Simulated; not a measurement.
# Liquid Be₁₄.₀F₅₇.₄La₀.₄Li₂₈.₁ at 773 K: density of states

Liquid Be₁₄.₀F₅₇.₄La₀.₄Li₂₈.₁ at 773 K. The cell, 242 atoms, is a snapshot of molecular dynamics with a machine-learned potential. Computed with PBE (a plane-wave cutoff of 420 eV and the Γ point alone). The curves show what each element contributes.

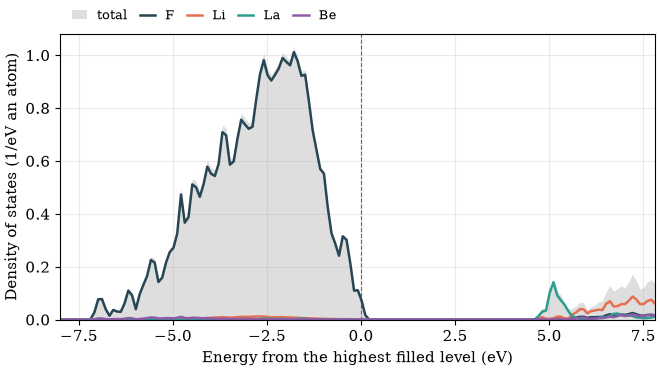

Filled and empty levels are 4.8 eV apart. Only the Γ point was run; other k-points may narrow this a little. The uppermost 1.5 eV of filled states are almost all F p. The first empty states are La 4f, which PBE puts too low; in reality La 5d states lie below them. Above the gap the curves fall short of the total, since atomic orbitals describe the empty states only in part. Gaps from PBE are as a rule too small. This cell is one sample of the disorder; single levels at the edges of the gap, and with them its width, differ from sample to sample.

Cost of the run (SCF and DOS, PBE, Li68LaBe34F139, 242 atoms, k-mesh 1×1×1, cutoff 420 eV): 42 s of wall time on 16 threads of Arm Neoverse V2, shared host.
